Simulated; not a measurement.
CH3F: geometry relaxation

- system: CH3F, SMILES CF
- method: wB97M-V/def2-TZVPD, RKS

The geometry comes from this level: PBE0-D4/def2-TZVP. Figures and captions count atoms from 1; the log counts them from 0 in places.

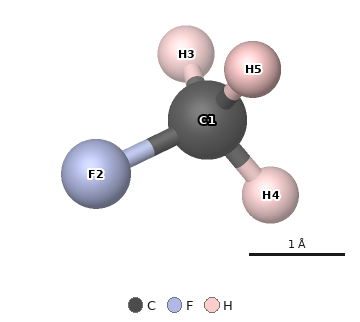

*The starting structure (ball-and-stick view, seen at a tilt; atoms are numbered from 1 in the order of the input).*

Bond lengths as drawn: C–F 1.38 Å and C–H 1.09 Å.

### The input
```yaml
crystal:
  periodic: [false, false, false]
  atoms:
    - {symbol: C, position_ang: [-0.050700, 0.032900, 0.007800]}
    - {symbol: F, position_ang: [1.094100, -0.710500, -0.168600]}
    - {symbol: H, position_ang: [-0.918700, -0.626900, -0.058000]}
    - {symbol: H, position_ang: [-0.104800, 0.796000, -0.772000]}
    - {symbol: H, position_ang: [-0.019800, 0.508500, 0.990700]}
basis:
  gaussian:
    orbitals: def2-TZVPD
magnetization:
  spin_polarized: false
  initial_magnetization: 0
hamiltonian:
  xc: {name: wB97M-V}
relax:
  f_tol: 0.002
output: {orbitals: {seedname: orbitals}}
```

Hardware: 1 thread of Arm Neoverse V1, 24 GiB of memory available, shared host.

Run as:
```bash
dft run in.yaml --threads 1 --pin off --max-ram 3480MiB --events-out events.jsonl --progress --plain --runs-dir runs
```

### Output
```
The last accepted step is kept in runs//last_step.txt (removed where the run ends without a failure and the disk answers)
Functional definition: wB97M-V
  name "wB97M-V"
  parameter omega = 0.3/bohr
  parameter cx = 0.15
  parameter cx01 = 1.007
  parameter cx10 = 0.259
  parameter css00 = 0.443
  parameter css04 = -1.437
  parameter css10 = -4.535
  parameter css20 = -3.390
  parameter css43 = 4.278
  parameter cos00 = 1.000
  parameter cos10 = 1.358
  parameter cos20 = 2.924
  parameter cos21 = -8.812
  parameter cos60 = -1.390
  parameter cos61 = 9.142
  parameter b = 6.0
  parameter c = 0.01
  gx(w, u) = 1 - cx + cx01*u + cx10*w
  gss(w, u) = css00 + css04*u^4 + css10*w + css20*w^2 + css43*w^4*u^3
  gos(w, u) = cos00 + cos10*w + (cos20 + cos21*u)*w^2 + (cos60 + cos61*u)*w^6
  exchange = spin_sum(e_x_unif_sr(omega)*gx(b97_w, b97_u_x)) + cx*exact_x_sr(omega) + exact_x_lr(omega)
  correlation = spin_sum(e_c_pw_mod_same_spin*gss(b97_w, b97_u_same))
      + integral(e_c_pw_mod_opposite_spin*gos(b97_w_opposite, b97_u_opposite)) + vv10(b, c)
524 factors; their error is unknown
239 factors; integrals over basis functions are off by at most 6.8e-7 eV
mean field evaluation 1: about -3801.6465 eV, gradient 2.5e1 eV
mean field evaluation 2: about -3802.1402 eV, gradient 2.1e1 eV
mean field evaluation 4: about -3802.7359 eV, gradient 1.0e0 eV
mean field evaluation 8: about -3802.7319 eV, gradient 3.5e-1 eV
mean field -3802.73208958 eV, -139.7478267076 hartree, gradient 1.7e-5 eV, S^2 0.000000; 0 other end points of the search recorded, 0 dependent functions left out
the calculation of the forces begins
reference -3802.73213676 eV, -139.7478284414 hartree; 9, 9 occupied and 95, 95 virtual orbitals, 524 factors
relax step   1: F+E_penalty+E_count = -3802.73208958 eV  Δ(F+E_penalty+E_count) = +0.000e0 eV  max|allowed force component| = 3.595e-1 eV/Å  Δτ_max = 0.0000 Å  (25 SCF iters, accepted)
these checks for a lower state are left out or cut short: starts, cluster_reference, orbital_swaps, neighbouring_geometries, increment
524 factors; their error is unknown
239 factors; integrals over basis functions are off by at most 6.8e-7 eV
mean field evaluation 16: about -3802.7387 eV, gradient 5.4e-1 eV
mean field -3802.73362353 eV, -139.7478830792 hartree, gradient 6.4e-6 eV, S^2 0.000000; 0 other end points of the search recorded, 0 dependent functions left out
the calculation of the forces begins
reference -3802.73367072 eV, -139.7478848135 hartree; 9, 9 occupied and 95, 95 virtual orbitals, 524 factors
relax step   2: F+E_penalty+E_count = -3802.73362353 eV  Δ(F+E_penalty+E_count) = -1.534e-3 eV  max|allowed force component| = 1.974e-1 eV/Å  Δτ_max = 0.0029 Å  (32 SCF iters, accepted)
these checks for a lower state are left out or cut short: starts, cluster_reference, orbital_swaps, neighbouring_geometries, increment
524 factors; their error is unknown
239 factors; integrals over basis functions are off by at most 6.8e-7 eV
mean field -3802.73425175 eV, -139.7479061658 hartree, gradient 6.4e-6 eV, S^2 0.000000; 0 other end points of the search recorded, 0 dependent functions left out
the calculation of the forces begins
reference -3802.73429896 eV, -139.7479079007 hartree; 9, 9 occupied and 95, 95 virtual orbitals, 524 factors
relax step   3: F+E_penalty+E_count = -3802.73425175 eV  Δ(F+E_penalty+E_count) = -6.282e-4 eV  max|allowed force component| = 2.622e-3 eV/Å  Δτ_max = 0.0040 Å  (32 SCF iters, accepted)
these checks for a lower state are left out or cut short: starts, cluster_reference, orbital_swaps, neighbouring_geometries, increment
524 factors; their error is unknown
239 factors; integrals over basis functions are off by at most 6.8e-7 eV
mean field evaluation 32: about -3802.7341 eV, gradient 3.5e-1 eV
mean field -3802.73425220 eV, -139.7479061824 hartree, gradient 6.4e-6 eV, S^2 0.000000; 0 other end points of the search recorded, 0 dependent functions left out
the calculation of the forces begins
reference -3802.73429941 eV, -139.7479079173 hartree; 9, 9 occupied and 95, 95 virtual orbitals, 524 factors
relax step   4: F+E_penalty+E_count = -3802.73425220 eV  Δ(F+E_penalty+E_count) = -4.510e-7 eV  max|allowed force component| = 9.456e-4 eV/Å  Δτ_max = 0.0001 Å  (32 SCF iters, accepted)
```

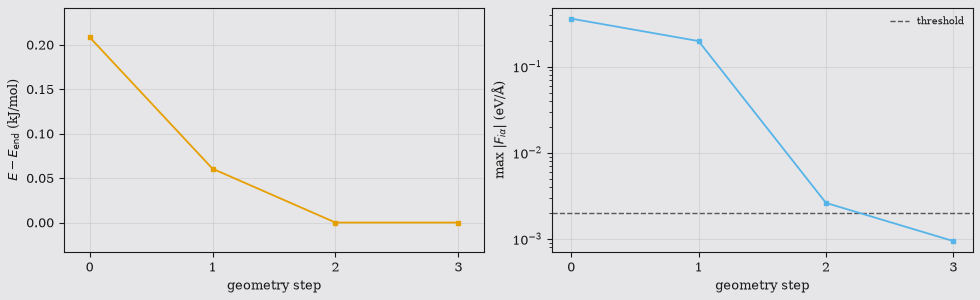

*Progress of the relaxation, step by step (the first geometry is step 0 here and step 1 in the log).*

The energy falls by 0.21 kJ/mol in 3 geometry steps. Largest force component: 0.36 eV/Å at the start, 0.00095 eV/Å at the end. C1 moves most after the best rigid fit: 0.006 Å. By element the largest moves are C 0.006 Å, F 0.004 Å, H 0.001 Å. Among the contacts that change: C1–F2 1.376 → 1.387 Å. (Atoms are counted from 1 in the order of the input.)

```
524 factors; their error is unknown
239 factors; integrals over basis functions are off by at most 6.8e-7 eV
mean field -3802.73425220 eV, -139.7479061824 hartree, gradient 6.4e-6 eV, S^2 0.000000; 1 other end points of the search recorded, 0 dependent functions left out
the calculation of the forces begins
reference -3802.73429941 eV, -139.7479079173 hartree; 9, 9 occupied and 95, 95 virtual orbitals, 524 factors
Total energy: -3802.73429941 eV, -139.7479079173 hartree
Atom 0 at    -0.055704     0.036188     0.008567 Å, force    -0.000090     0.000033     0.000020 eV/Å
Atom 1 at     1.097847    -0.712907    -0.169197 Å, force     0.000946    -0.000615    -0.000147 eV/Å
Atom 2 at    -0.917779    -0.626392    -0.057945 Å, force    -0.000464    -0.000083     0.000006 eV/Å
Atom 3 at    -0.104569     0.795161    -0.771289 Å, force    -0.000211     0.000381    -0.000231 eV/Å
Atom 4 at    -0.019696     0.507950     0.989764 Å, force    -0.000180     0.000284     0.000352 eV/Å
Dipole moment:    -0.319046     0.207182     0.049166 e Å
```

### Trajectory as extended XYZ (Å, eV, eV/Å), 4 frames, from step=1 to step=4
```
5
Properties=species:S:1:pos:R:3:forces:R:3 step=1 energy=-3802.73209
C    -0.0507    0.0329    0.0078   -0.3595   0.2373   0.0549
F     1.0941   -0.7105   -0.1686    0.2714  -0.1762  -0.0420
H    -0.9187   -0.6269   -0.0580    0.0696   0.0411   0.0035
H    -0.1048    0.7960   -0.7720    0.0126  -0.0620   0.0562
H    -0.0198    0.5085    0.9907    0.0059  -0.0402  -0.0726
5
Properties=species:S:1:pos:R:3:forces:R:3 step=2 energy=-3802.73362
C    -0.0523    0.0340    0.0081   -0.1974   0.1295   0.0302
F     1.0965   -0.7120   -0.1690    0.1344  -0.0873  -0.0208
H    -0.9182   -0.6257   -0.0578    0.0334   0.0049  -0.0007
H    -0.1053    0.7954   -0.7709    0.0159  -0.0269   0.0155
H    -0.0205    0.5083    0.9895    0.0138  -0.0202  -0.0242
5
Properties=species:S:1:pos:R:3:forces:R:3 step=3 energy=-3802.73425
C    -0.0557    0.0362    0.0086   -0.0016   0.0009   0.0002
F     1.0980   -0.7130   -0.1692   -0.0022   0.0015   0.0004
H    -0.9179   -0.6264   -0.0579    0.0026   0.0012   0.0001
H    -0.1046    0.7952   -0.7713    0.0007  -0.0021   0.0017
H    -0.0197    0.5080    0.9898    0.0005  -0.0015  -0.0024
5
Properties=species:S:1:pos:R:3:forces:R:3 step=4 energy=-3802.73425
C    -0.0557    0.0362    0.0086   -0.0001   0.0000   0.0000
F     1.0978   -0.7129   -0.1692    0.0009  -0.0006  -0.0001
H    -0.9178   -0.6264   -0.0579   -0.0005  -0.0001   0.0000
H    -0.1046    0.7952   -0.7713   -0.0002   0.0004  -0.0002
H    -0.0197    0.5080    0.9898   -0.0002   0.0003   0.0004
```

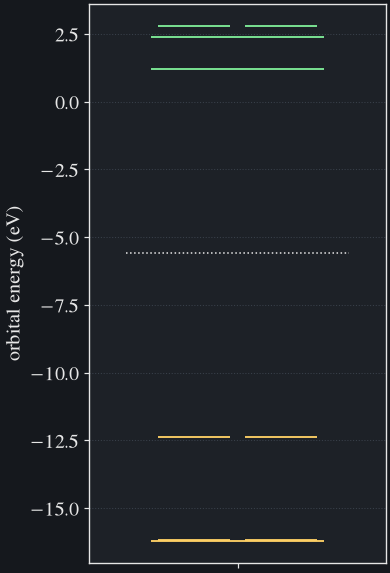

*Orbital energies near the frontier; the dotted line parts filled from empty levels, and levels within 0.02 eV of each other stand side by side.*

Highest filled −12.38 eV, lowest empty 1.20 eV, 13.58 eV apart.

### Summary

```json
{"quantity": "outcome", "value": "converged"}
{"quantity": "total energy", "value": "−139.747908 hartree"}
{"quantity": "basis functions", "value": "104"}
{"quantity": "largest force", "value": "0.001 eV/Å"}
{"quantity": "SCF solution under orbital rotations", "value": "stable"}
{"quantity": "HOMO", "value": "−12.38 eV"}
{"quantity": "LUMO", "value": "1.20 eV"}
{"quantity": "dipole moment", "value": "1.84 D"}
{"quantity": "wall time", "value": "29 s"}
{"quantity": "peak memory", "value": "0.18 GiB"}
```
